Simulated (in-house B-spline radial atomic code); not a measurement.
Fl⁺ (Z = 114, 113 electrons); electrons: [Rn] 5f14 6d10 7s2 7p1 (high spin). Level of theory: scalar-relativistic (spin-free one-electron X2C) CAM-B3LYP, spin-polarised, spherical density, exact exchange averaged over the configuration, Fermi nucleus, basis-set limit. Computed with an in-house B-spline radial code. Radial functions and radii carry no picture-change correction.

Wanted: the radial probability densities P² of 7p up and 7s up, each times its occupation.

7s up: outer maximum at 1.90 bohr, ⟨r⟩ = 2.16 bohr, 6 nodes, eigenvalue −25.2 eV; 7p up: outer maximum at 2.67 bohr, ⟨r⟩ = 3.15 bohr, 5 nodes, eigenvalue −11.8 eV.

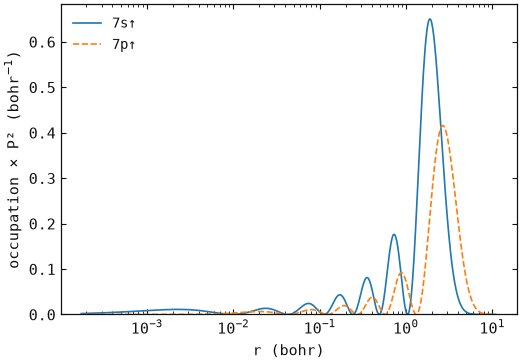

Time and hardware: the calculation behind this needed 12 s of wall time on one thread (processor not recorded).
